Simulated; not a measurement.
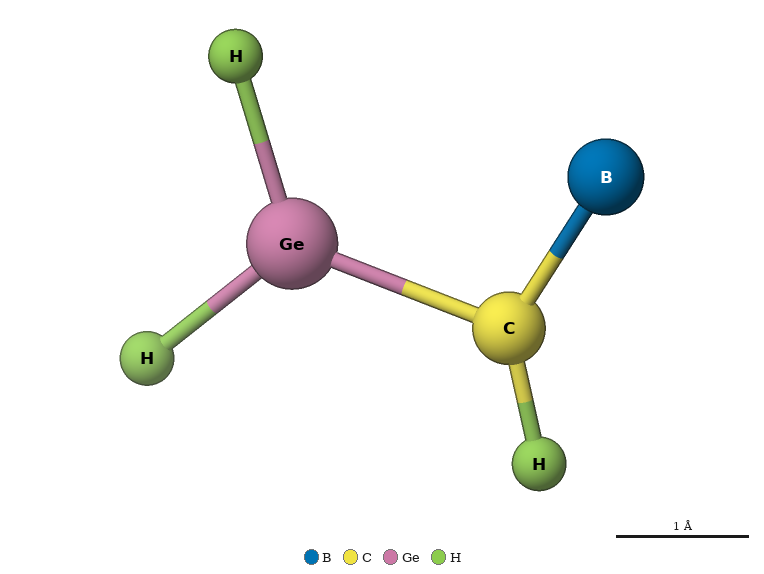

Ball-and-stick drawing of a structure.

Identify the structure.

The molecule is CH₃BGe. This geometry has Cs symmetry. All atoms lie on one plane. Coordination: 1 C trigonal planar; 1 Ge trigonal planar.

The parts below concern this one geometry. Atoms keep their numbers from picture to picture. The geometry was computed by an optimisation with PBE0-D4/def2-TZVP. No frequency run is at hand to confirm it as a minimum.

**Electronic properties**

No frequency run is at hand to confirm it as a minimum. Level of theory: RKS PBE0-D4/def2-TZVPP.

Give the LUMO energy (Kohn–Sham orbital) at this level.

Answer. −2.71 eV.

What is the HOMO energy (Kohn–Sham orbital)?

Answer. −5.59 eV.

**Dipole moment**

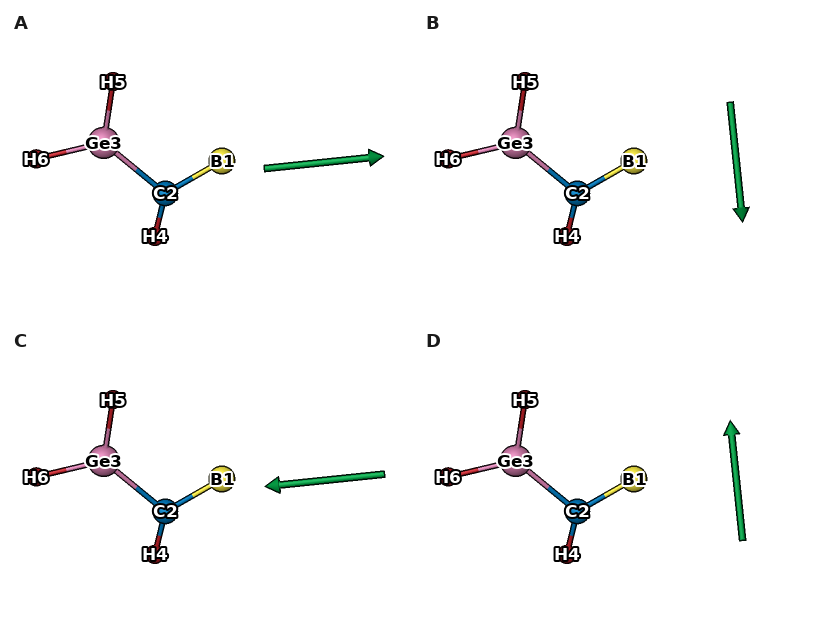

The same molecule four times, each with an arrow. No frequency run is at hand to confirm it as a minimum. Method: RKS PBE0-D4/def2-TZVP.

Which arrow points along the dipole moment, from the negative to the positive end?

Answer. C. The dipole moment is 4.98 D; it points from the side of B1 to the side of H6 (the outermost atoms at the two ends).

**Charges**

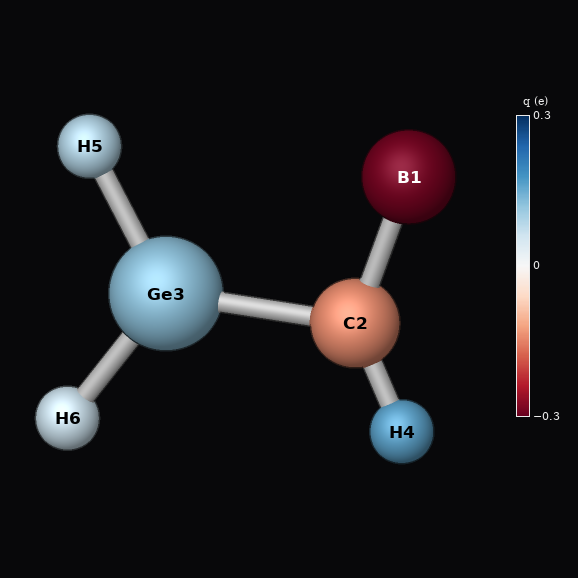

Atoms are coloured by their Mulliken charges. No frequency run is at hand to confirm it as a minimum. Method: RKS PBE0-D4/def2-TZVP.

List the Mulliken charges.

```csv
atom,value (e)
B1,−0.29
C2,−0.14
Ge3,0.12
H4,0.16
H5,0.09
H6,0.06
```

Mulliken values depend strongly on the basis set and can even reverse the polarity of a bond.

Wall times with 6 atoms in the input: PBE0-D4/def2-TZVPP, 2 s; PBE0-D4/def2-TZVP, 24 s. They ran on 2 threads of Arm Neoverse V1. Launch command: `dft run in.yaml --threads 2 --pin off --events-out ev --progress --plain --max-ram 4352MiB`. The times give a sense of scale, and aren't a controlled comparison. The hosts were shared with other jobs. The program was a development build.
